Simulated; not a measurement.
# Nudged elastic band, with input and output: WH7Cl (part 1 of 2)

- system: WH7Cl
- method: RKS B3LYP-D4/def2-TZVP

The run did not end well. It belongs to a series of runs on one base structure; here: band between the two ends.

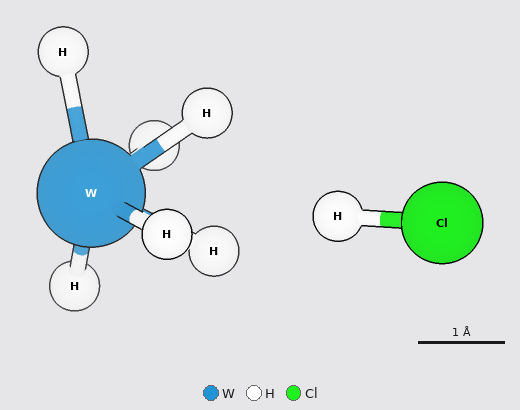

*The input geometry (ball-and-stick view, seen at a tilt). Sticks mark near contacts.*

### What the run reported

| quantity | value |
| --- | --- |
| outcome | not converged |
| highest image above the start (band not converged) | 0.006 eV |
| highest image above the end | 2.642 eV |
| hardware | 4 threads of Arm Neoverse V1, 24 GiB of memory available, shared host |
| wall time | 13 min (CPU time 47 min) |
| peak memory | 0.24 GiB |

### Diagnosis

The run did not converge: “NEB band did not converge after 60 iterations: max|band force component| = 6.07e-1 eV/Å (threshold 5.0e-2); raise `neb.max_iterations` in a new run, which can start from the last band evaluated (`neb.initial_path`, with `crystal.atoms` and `neb.final_atoms` set to its first and last images), add images, or start from endpoints closer to local minima …” Its last values aren't those of a finished run.

### The input
```yaml
crystal:
  periodic: [false, false, false]
  atoms:
    - { symbol: W, position_ang: [-0.570578, -0.581577, 0.304072] }
    - { symbol: H, position_ang: [0.069759, 0.075968, 1.746688] }
    - { symbol: H, position_ang: [1.025055, -0.201082, 0.087417] }
    - { symbol: H, position_ang: [-0.203428, 1.015551, 0.075225] }
    - { symbol: H, position_ang: [-1.804305, 0.249751, -0.526221] }
    - { symbol: H, position_ang: [0.2787, -1.814745, -0.508207] }
    - { symbol: H, position_ang: [-0.065369, -0.08555, -1.188582] }
    - { symbol: Cl, position_ang: [2.299731, 2.407412, 1.837621] }
    - { symbol: H, position_ang: [1.451536, 1.51887, 1.446087] }
basis:
  gaussian: { orbitals: def2-TZVP }
hamiltonian:
  xc: b3lyp
  dispersion: d4
neb:
  order_check: false
  images: 9
  f_tol: 0.05
  max_iterations: 60
  final_atoms:
    - { symbol: W, position_ang: [0.5910143, 0.61036047, 0.27489437] }
    - { symbol: H, position_ang: [-0.59872916, -0.60890963, 1.04288291] }
    - { symbol: H, position_ang: [1.53463145, -0.48849313, 1.16247071] }
    - { symbol: H, position_ang: [-0.53842502, 1.53005304, 1.14905463] }
    - { symbol: H, position_ang: [-1.03164433, 0.41623778, -0.19260179] }
    - { symbol: H, position_ang: [0.44192088, -1.01999497, -0.18271609] }
    - { symbol: H, position_ang: [0.2064067, 0.20480496, -1.30150083] }
    - { symbol: Cl, position_ang: [2.11470944, 2.17056383, -0.39204864] }
    - { symbol: H, position_ang: [-0.23878325, -0.23002436, 1.71366473] }
  initial_path:
    images:
      - { positions_ang: [[-0.570578, -0.581577, 0.304072], [0.069759, 0.075968, 1.746688], [1.025055, -0.201082, 0.087417], [-0.203428, 1.015551, 0.075225], [-1.804305, 0.249751, -0.526221], [0.2787, -1.814745, -0.508207], [-0.065369, -0.08555, -1.188582], [2.299731, 2.407412, 1.837621], [1.451536, 1.51887, 1.446087]] }
      - { positions_ang: [[-0.45588343, -0.46557719, 0.2430712], [0.0537543, 0.06162149, 1.811154], [1.16461532, -0.16048516, 0.07193212], [-0.16285331, 1.15612315, 0.0590231], [-1.78685739, 0.19878918, -0.42334811], [0.22422884, -1.79610953, -0.4057815], [-0.04952937, -0.06972169, -1.29504369], [2.19209883, 2.29512359, 1.64075283], [1.30152722, 1.36483416, 1.57234005]] }
      - { positions_ang: [[-0.34118887, -0.34957738, 0.1820704], [0.03774959, 0.04727498, 1.87562001], [1.30417564, -0.11988832, 0.05644723], [-0.12227862, 1.29669529, 0.04282121], [-1.76940978, 0.14782736, -0.32047523], [0.16975768, -1.77747406, -0.303356], [-0.03368974, -0.05389337, -1.40150538], [2.08446666, 2.18283519, 1.44388466], [1.15151843, 1.21079833, 1.69859309]] }
      - { positions_ang: [[-0.2264943, -0.23357758, 0.1210696], [0.02174489, 0.03292847, 1.94008601], [1.44373597, -0.07929149, 0.04096235], [-0.08170393, 1.43726744, 0.02661931], [-1.75196218, 0.09686553, -0.21760234], [0.11528653, -1.75883859, -0.2009305], [-0.0178501, -0.03806506, -1.50796707], [1.97683449, 2.07054678, 1.2470165], [1.00150965, 1.05676249, 1.82484614]] }
      - { positions_ang: [[-0.11179974, -0.11757777, 0.06006881], [0.00574019, 0.01858196, 2.00455201], [1.58329629, -0.03869465, 0.02547747], [-0.04112925, 1.57783959, 0.01041742], [-1.73451457, 0.04590371, -0.11472946], [0.06081537, -1.74020313, -0.09850501], [-0.00201047, -0.02223674, -1.61442876], [1.86920232, 1.95825837, 1.05014833], [0.85150086, 0.90272666, 1.95109919]] }
      - { positions_ang: [[0.00289483, -0.00157796, -0.00093199], [-0.01026452, 0.00423545, 2.06901802], [1.72285661, 0.00190219, 0.00999259], [-0.00055456, 1.71841173, -0.00578448], [-1.71706696, -0.00505811, -0.01185657], [0.00634421, -1.72156766, 0.00392049], [0.01382916, -0.00640843, -1.72089045], [1.76157015, 1.84596997, 0.85328016], [0.70149208, 0.74869082, 2.07735224]] }
      - { positions_ang: [[0.12051872, 0.12080972, 0.05423328], [-0.12795744, -0.11839356, 1.863791], [1.68521158, -0.09617688, 0.24048821], [-0.10812865, 1.68074, 0.22518334], [-1.57998243, 0.07920107, -0.04800562], [0.09345954, -1.58125312, -0.03340682], [0.05234467, 0.03583425, -1.63701253], [1.83219801, 1.91088874, 0.6042144], [0.51343701, 0.55294778, 2.00461474]] }
      - { positions_ang: [[0.23814261, 0.24319741, 0.10939855], [-0.24565037, -0.24102258, 1.65856397], [1.64756655, -0.19425594, 0.47098384], [-0.21570274, 1.64306826, 0.45615116], [-1.44289791, 0.16346025, -0.08415466], [0.18057488, -1.44093858, -0.07073414], [0.09086017, 0.07807692, -1.5531346], [1.90282586, 1.97580751, 0.35514864], [0.32538195, 0.35720475, 1.93187724]] }
      - { positions_ang: [[0.35576651, 0.36558509, 0.16456383], [-0.3633433, -0.36365159, 1.45333695], [1.60992151, -0.292335, 0.70147946], [-0.32327683, 1.60539652, 0.68711898], [-1.30581338, 0.24771942, -0.1203037], [0.26769021, -1.30062404, -0.10806146], [0.12937568, 0.1203196, -1.46925668], [1.97345372, 2.04072629, 0.10608288], [0.13732688, 0.16146171, 1.85913974]] }
      - { positions_ang: [[0.4733904, 0.48797278, 0.2197291], [-0.48103623, -0.48628061, 1.24810993], [1.57227648, -0.39041407, 0.93197509], [-0.43085093, 1.56772478, 0.9180868], [-1.16872885, 0.3319786, -0.15645275], [0.35480554, -1.16030951, -0.14538878], [0.16789119, 0.16256228, -1.38537876], [2.04408158, 2.10564506, -0.14298288], [-0.05072818, -0.03428132, 1.78640223]] }
      - { positions_ang: [[0.5910143, 0.61036047, 0.27489437], [-0.59872916, -0.60890963, 1.04288291], [1.53463145, -0.48849313, 1.16247071], [-0.53842502, 1.53005304, 1.14905463], [-1.03164433, 0.41623778, -0.19260179], [0.44192088, -1.01999497, -0.18271609], [0.2064067, 0.20480496, -1.30150083], [2.11470944, 2.17056383, -0.39204864], [-0.23878325, -0.23002436, 1.71366473]] }
```

Run as:
```bash
dft run input.yaml --threads 4 --pin off --max-ram 5120MiB --backend cpu --events-out ev --progress --plain --runs-dir out
```

### What the program printed
```
Engine: dft, aarch64-unknown-linux-gnu
Functional definition: B3LYP
  parameter a0 = 0.2
  parameter ax = 0.72
  parameter ac = 0.81
  exchange = (1 - a0 - ax)*slater_x + ax*b88_x + a0*exact_x
  correlation = (1 - ac)*vwn_rpa_c + ac*lyp_c
964 factors; their error is unknown
mean field evaluation 1: about -14458.1841 eV, gradient 3.4e1 eV
mean field evaluation 2: about -14457.0665 eV, gradient 4.2e1 eV
mean field evaluation 4: about -14460.9408 eV, gradient 5.0e0 eV
mean field evaluation 8: about -14460.9947 eV, gradient 3.5e-2 eV
mean field evaluation 16: about -14461.0247 eV, gradient 4.6e-5 eV
mean field -14461.02470897 eV, -531.4328560200 hartree, gradient 4.6e-5 eV, S^2 0.000000; 0 other end points of the search recorded, 0 dependent functions left out
the calculation of the forces begins
reference -14461.02499270 eV, -531.4328664469 hartree; 19, 19 occupied and 100, 100 virtual orbitals, 964 factors
964 factors; their error is unknown
mean field evaluation 32: about -14463.6328 eV, gradient 1.5e-4 eV
mean field -14463.63277550 eV, -531.5287006971 hartree, gradient 5.7e-5 eV, S^2 0.000000; 0 other end points of the search recorded, 0 dependent functions left out
[... from here on the field's lines of each further geometry are left out, up to the last ...]
NEB iter   1: max|band force component| = 1.259e1 eV/Å  barrier→ = 5.8281 eV  barrier← = 8.4641 eV  Δτ_max = 0.2000 Å  (487 SCF iters)
NEB iter   2: max|band force component| = 5.911e0 eV/Å  barrier→ = 2.9611 eV  barrier← = 5.5971 eV  Δτ_max = 0.1903 Å  (385 SCF iters)
NEB iter   3: max|band force component| = 2.945e0 eV/Å  barrier→ = 1.7227 eV  barrier← = 4.3587 eV  Δτ_max = 0.2000 Å  (352 SCF iters)
NEB iter   4: max|band force component| = 3.285e0 eV/Å  barrier→ = 0.8573 eV  barrier← = 3.4933 eV  Δτ_max = 0.1030 Å  (350 SCF iters)
NEB iter   5: max|band force component| = 2.023e0 eV/Å  barrier→ = 0.9762 eV  barrier← = 3.6122 eV  Δτ_max = 0.1022 Å  (332 SCF iters)
NEB iter   6: max|band force component| = 7.843e-1 eV/Å  barrier→ = 0.9576 eV  barrier← = 3.5937 eV  Δτ_max = 0.2000 Å  (333 SCF iters)
NEB iter   7: max|band force component| = 1.172e0 eV/Å  barrier→ = 0.9613 eV  barrier← = 3.5973 eV  Δτ_max = 0.1011 Å  (359 SCF iters)
NEB iter   8: max|band force component| = 1.850e0 eV/Å  barrier→ = 0.8860 eV  barrier← = 3.5220 eV  Δτ_max = 0.0504 Å  (333 SCF iters)
NEB iter   9: max|band force component| = 1.295e0 eV/Å  barrier→ = 0.8467 eV  barrier← = 3.4827 eV  Δτ_max = 0.0508 Å  (317 SCF iters)
NEB iter  10: max|band force component| = 8.999e-1 eV/Å  barrier→ = 0.8175 eV  barrier← = 3.4535 eV  Δτ_max = 0.0509 Å  (314 SCF iters)
NEB iter  11: max|band force component| = 1.194e0 eV/Å  barrier→ = 0.7880 eV  barrier← = 3.4240 eV  Δτ_max = 0.0251 Å  (310 SCF iters)
NEB iter  12: max|band force component| = 5.401e-1 eV/Å  barrier→ = 0.7678 eV  barrier← = 3.4038 eV  Δτ_max = 0.0504 Å  (312 SCF iters)
NEB iter  13: max|band force component| = 5.073e-1 eV/Å  barrier→ = 0.7320 eV  barrier← = 3.3680 eV  Δτ_max = 0.0503 Å  (310 SCF iters)
NEB iter  14: max|band force component| = 1.701e0 eV/Å  barrier→ = 0.6879 eV  barrier← = 3.3239 eV  Δτ_max = 0.0251 Å  (312 SCF iters)
NEB iter  15: max|band force component| = 6.863e-1 eV/Å  barrier→ = 0.6573 eV  barrier← = 3.2933 eV  Δτ_max = 0.0503 Å  (313 SCF iters)
NEB iter  16: max|band force component| = 1.032e0 eV/Å  barrier→ = 0.5937 eV  barrier← = 3.2297 eV  Δτ_max = 0.0251 Å  (303 SCF iters)
NEB iter  17: max|band force component| = 7.188e-1 eV/Å  barrier→ = 0.5587 eV  barrier← = 3.1947 eV  Δτ_max = 0.0251 Å  (308 SCF iters)
NEB iter  18: max|band force component| = 6.693e-1 eV/Å  barrier→ = 0.5203 eV  barrier← = 3.1563 eV  Δτ_max = 0.0252 Å  (309 SCF iters)
NEB iter  19: max|band force component| = 6.708e-1 eV/Å  barrier→ = 0.4787 eV  barrier← = 3.1147 eV  CI = image 2  Δτ_max = 0.0251 Å  (309 SCF iters)
NEB iter  20: max|band force component| = 6.609e-1 eV/Å  barrier→ = 0.4829 eV  barrier← = 3.1189 eV  CI = image 2  Δτ_max = 0.0503 Å  (306 SCF iters)
NEB iter  21: max|band force component| = 6.486e-1 eV/Å  barrier→ = 0.4993 eV  barrier← = 3.1353 eV  CI = image 2  Δτ_max = 0.1016 Å  (304 SCF iters)
NEB iter  22: max|band force component| = 7.494e-1 eV/Å  barrier→ = 0.5286 eV  barrier← = 3.1646 eV  CI = image 2  Δτ_max = 0.1003 Å  (297 SCF iters)
NEB iter  23: max|band force component| = 9.458e-1 eV/Å  barrier→ = 0.5707 eV  barrier← = 3.2067 eV  CI = image 2  Δτ_max = 0.1019 Å  (300 SCF iters)
NEB iter  24: max|band force component| = 1.552e0 eV/Å  barrier→ = 0.6287 eV  barrier← = 3.2647 eV  CI = image 2  Δτ_max = 0.0509 Å  (318 SCF iters)
NEB iter  25: max|band force component| = 1.218e0 eV/Å  barrier→ = 0.6693 eV  barrier← = 3.3054 eV  CI = image 2  Δτ_max = 0.0505 Å  (303 SCF iters)
NEB iter  26: max|band force component| = 1.244e0 eV/Å  barrier→ = 0.7247 eV  barrier← = 3.3607 eV  CI = image 2  Δτ_max = 0.0509 Å  (303 SCF iters)
NEB iter  27: max|band force component| = 1.121e0 eV/Å  barrier→ = 0.7952 eV  barrier← = 3.4313 eV  CI = image 2  Δτ_max = 0.1045 Å  (297 SCF iters)
NEB iter  28: max|band force component| = 9.258e-1 eV/Å  barrier→ = 0.8394 eV  barrier← = 3.4754 eV  CI = image 2  Δτ_max = 0.1019 Å  (325 SCF iters)
NEB iter  29: max|band force component| = 1.045e0 eV/Å  barrier→ = 0.8428 eV  barrier← = 3.4788 eV  CI = image 2  Δτ_max = 0.2000 Å  (313 SCF iters)
NEB iter  30: max|band force component| = 1.639e0 eV/Å  barrier→ = 0.8726 eV  barrier← = 3.5086 eV  CI = image 2  Δτ_max = 0.1003 Å  (321 SCF iters)
NEB iter  31: max|band force component| = 9.129e-1 eV/Å  barrier→ = 0.8797 eV  barrier← = 3.5158 eV  CI = image 2  Δτ_max = 0.2000 Å  (310 SCF iters)
NEB iter  32: max|band force component| = 2.033e0 eV/Å  barrier→ = 0.9783 eV  barrier← = 3.6143 eV  CI = image 2  Δτ_max = 0.1020 Å  (328 SCF iters)
NEB iter  33: max|band force component| = 1.926e0 eV/Å  barrier→ = 0.9213 eV  barrier← = 3.5574 eV  CI = image 2  Δτ_max = 0.1021 Å  (324 SCF iters)
NEB iter  34: max|band force component| = 1.490e0 eV/Å  barrier→ = 0.8725 eV  barrier← = 3.5086 eV  CI = image 2  Δτ_max = 0.2000 Å  (328 SCF iters)
NEB iter  35: max|band force component| = 3.033e0 eV/Å  barrier→ = 0.8166 eV  barrier← = 3.4526 eV  CI = image 2  Δτ_max = 0.1027 Å  (331 SCF iters)
NEB iter  36: max|band force component| = 1.608e0 eV/Å  barrier→ = 0.7825 eV  barrier← = 3.4185 eV  CI = image 2  Δτ_max = 0.2000 Å  (310 SCF iters)
NEB iter  37: max|band force component| = 9.554e-1 eV/Å  barrier→ = 0.6751 eV  barrier← = 3.3111 eV  CI = image 2  Δτ_max = 0.2000 Å  (325 SCF iters)
NEB iter  38: max|band force component| = 9.032e-1 eV/Å  barrier→ = 0.5083 eV  barrier← = 3.1443 eV  CI = image 2  Δτ_max = 0.2000 Å  (330 SCF iters)
NEB iter  39: max|band force component| = 8.111e-1 eV/Å  barrier→ = 0.2583 eV  barrier← = 2.8943 eV  CI = image 2  Δτ_max = 0.2000 Å  (314 SCF iters)
NEB iter  40: max|band force component| = 9.825e-1 eV/Å  barrier→ = 0.0214 eV  barrier← = 2.6574 eV  CI = image 1  Δτ_max = 0.2000 Å  (315 SCF iters)
NEB iter  41: max|band force component| = 6.251e-1 eV/Å  barrier→ = 0.0099 eV  barrier← = 2.6459 eV  CI = image 1  Δτ_max = 0.2000 Å  (316 SCF iters)
NEB iter  42: max|band force component| = 4.922e-1 eV/Å  barrier→ = 0.0059 eV  barrier← = 2.6419 eV  CI = image 1  Δτ_max = 0.2000 Å  (307 SCF iters)
NEB iter  43: max|band force component| = 5.296e-1 eV/Å  barrier→ = 0.0053 eV  barrier← = 2.6413 eV  CI = image 1  Δτ_max = 0.1006 Å  (307 SCF iters)
NEB iter  44: max|band force component| = 4.857e-1 eV/Å  barrier→ = 0.0054 eV  barrier← = 2.6414 eV  CI = image 1  Δτ_max = 0.1003 Å  (292 SCF iters)
NEB iter  45: max|band force component| = 2.731e-1 eV/Å  barrier→ = 0.0068 eV  barrier← = 2.6429 eV  CI = image 1  Δτ_max = 0.1023 Å  (296 SCF iters)
NEB iter  46: max|band force component| = 1.165e0 eV/Å  barrier→ = 0.0065 eV  barrier← = 2.6425 eV  CI = image 1  Δτ_max = 0.0504 Å  (297 SCF iters)
NEB iter  47: max|band force component| = 1.897e-1 eV/Å  barrier→ = 0.0062 eV  barrier← = 2.6422 eV  CI = image 1  Δτ_max = 0.1033 Å  (294 SCF iters)
NEB iter  48: max|band force component| = 4.212e-1 eV/Å  barrier→ = 0.0061 eV  barrier← = 2.6421 eV  CI = image 1  Δτ_max = 0.0506 Å  (300 SCF iters)
NEB iter  49: max|band force component| = 3.109e-1 eV/Å  barrier→ = 0.0057 eV  barrier← = 2.6417 eV  CI = image 1  Δτ_max = 0.0500 Å  (294 SCF iters)
NEB iter  50: max|band force component| = 3.676e-1 eV/Å  barrier→ = 0.0054 eV  barrier← = 2.6414 eV  CI = image 1  Δτ_max = 0.0251 Å  (297 SCF iters)
NEB iter  51: max|band force component| = 3.275e-1 eV/Å  barrier→ = 0.0056 eV  barrier← = 2.6416 eV  CI = image 1  Δτ_max = 0.0251 Å  (298 SCF iters)
NEB iter  52: max|band force component| = 3.403e-1 eV/Å  barrier→ = 0.0060 eV  barrier← = 2.6420 eV  CI = image 1  Δτ_max = 0.0250 Å  (298 SCF iters)
NEB iter  53: max|band force component| = 3.817e-1 eV/Å  barrier→ = 0.0059 eV  barrier← = 2.6420 eV  CI = image 1  Δτ_max = 0.0500 Å  (300 SCF iters)
NEB iter  54: max|band force component| = 5.780e-1 eV/Å  barrier→ = 0.0058 eV  barrier← = 2.6419 eV  CI = image 1  Δτ_max = 0.1005 Å  (292 SCF iters)
NEB iter  55: max|band force component| = 1.001e0 eV/Å  barrier→ = 0.0059 eV  barrier← = 2.6419 eV  CI = image 1  Δτ_max = 0.1031 Å  (299 SCF iters)
NEB iter  56: max|band force component| = 9.375e-1 eV/Å  barrier→ = 0.0058 eV  barrier← = 2.6418 eV  CI = image 1  Δτ_max = 0.1003 Å  (299 SCF iters)
NEB iter  57: max|band force component| = 7.241e-1 eV/Å  barrier→ = 0.0058 eV  barrier← = 2.6418 eV  CI = image 1  Δτ_max = 0.1016 Å  (301 SCF iters)
NEB iter  58: max|band force component| = 9.685e-1 eV/Å  barrier→ = 0.0057 eV  barrier← = 2.6417 eV  CI = image 1  Δτ_max = 0.0507 Å  (302 SCF iters)
NEB iter  59: max|band force component| = 7.179e-1 eV/Å  barrier→ = 0.0057 eV  barrier← = 2.6417 eV  CI = image 1  Δτ_max = 0.0501 Å  (294 SCF iters)
the calculation of the forces begins
reference -14462.34297380 eV, -531.4813013590 hartree; 19, 19 occupied and 100, 100 virtual orbitals, 964 factors
these checks for a lower state are left out or cut short: starts, cluster_reference, orbital_swaps, neighbouring_geometries, increment
964 factors; their error is unknown
mean field -14462.97758284 eV, -531.5046228111 hartree, gradient 1.5e-5 eV, S^2 0.000000; 0 other end points of the search recorded, 0 dependent functions left out
the calculation of the forces begins
reference -14462.97786808 eV, -531.5046332934 hartree; 19, 19 occupied and 100, 100 virtual orbitals, 964 factors
NEB iter  60: max|band force component| = 6.066e-1 eV/Å  barrier→ = 0.0058 eV  barrier← = 2.6418 eV  CI = image 1  Δτ_max = 0.0503 Å  (299 SCF iters)
```
